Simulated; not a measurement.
A series of runs on Te2Mo (2H monolayer).

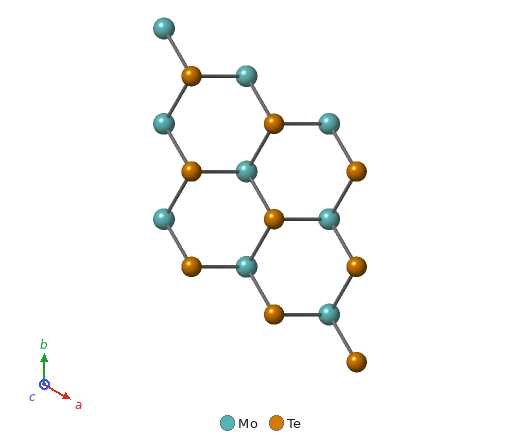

The structure (molybdenum teal, tellurium orange). 3×3×1 cells are drawn.

The cell holds 3 atoms: 1 Mo and 2 Te. Its edges and angles: a = 3.555 Å, b = 3.555 Å, c = 30.400 Å, α = 90.0°, β = 90.0°, γ = 120.0°. Vacuum lies along c.

```
Mo Te
1.0
     3.55502    0.00000    0.00000
    -1.77751    3.07874    0.00000
     0.00000    0.00000   30.40000
Mo Te
1 2
Direct
  0.33333 0.66667 0.50000
  0.66667 0.33333 0.55947
  0.66667 0.33333 0.44053
```

The structure was relaxed with PBE. The runs that relaxed it are not among those shown. Spin-orbit coupling is left out unless a run names it. PAW set soft_2, made with PBE.

G0W0 on PBE, 9×9×1 mesh, default PAW files, bands and screening cutoff raised together. Program: an electronic-structure code.

```
               run  1000 / bands  G0W0 gap (eV)
1624 bands, 165 eV        0.6158          1.602
  428 bands, 66 eV         2.336          1.598
  166 bands, 33 eV         6.024          1.578
```

Question: Fit the values against 1000 / bands by a straight line and predict the withheld run, 894 bands, 110 eV (1000 / bands = 1.119). How good is the prediction?

Least squares: the means are x = 2.992 and y = 1.593 eV; Σ(x − x̄)(y − ȳ) = -0.06927 and Σ(x − x̄)² = 15.27, so the slope is -0.004537.

G0W0: 1.606 −0.00454 x eV, with an r.m.s. residual of 0.002 eV. It predicts 1.601 eV; the run gave 1.604 eV, a miss of +0.003 eV, 12 % of the range of the series.

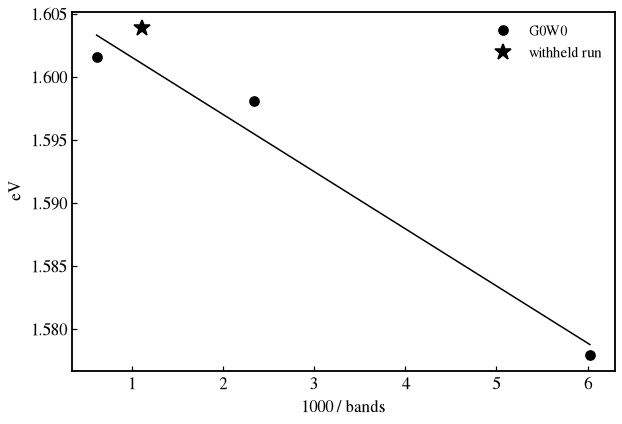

The fit and the withheld run.

The intercept estimates the gap at the basis limit on this mesh.

Limits: not at the basis limit; coarse mesh for a sheet; no spin-orbit coupling.

[Paths, hosts, dates, memory and timing lines, banners, echoed tables and standing remarks are left out of the program output.]

Wall times in the study that this comes from, which may hold more runs than are used here (G0W0, PBE, Te2Mo, 3 atoms, k-mesh 9×9×1, cutoff 420 eV, contour deformation), all on 1 × NVIDIA H100 80GB HBM3 (shared by up to 6 runs) with 3 threads of AMD EPYC 7R13 (Zen 3), shared host:

| empty bands | screening cutoff | wall time |
| --- | --- | --- |
| 871 | 110 eV | 2.2 min |
| 405 | 66 eV | 74 s |
| 143 | 33 eV | 30 s |
| 1601 | 165 eV | 6.4 min |

[Logs are printed without paths, hosts, clocks, repeated set-up lines and the standing remarks that a program may print on its own settings, such as how far it seeks lower states.]

[Runs of the session that timed out or met a known fault of the program may be left out.]

[Cells called generated may have been cut or substituted from an entry of the Crystallography Open Database or the Materials Project.]

[Hosts, paths, dates, database ids (printed as entryN), source tags and the programs' standing remarks are cut or masked in the printed files.]
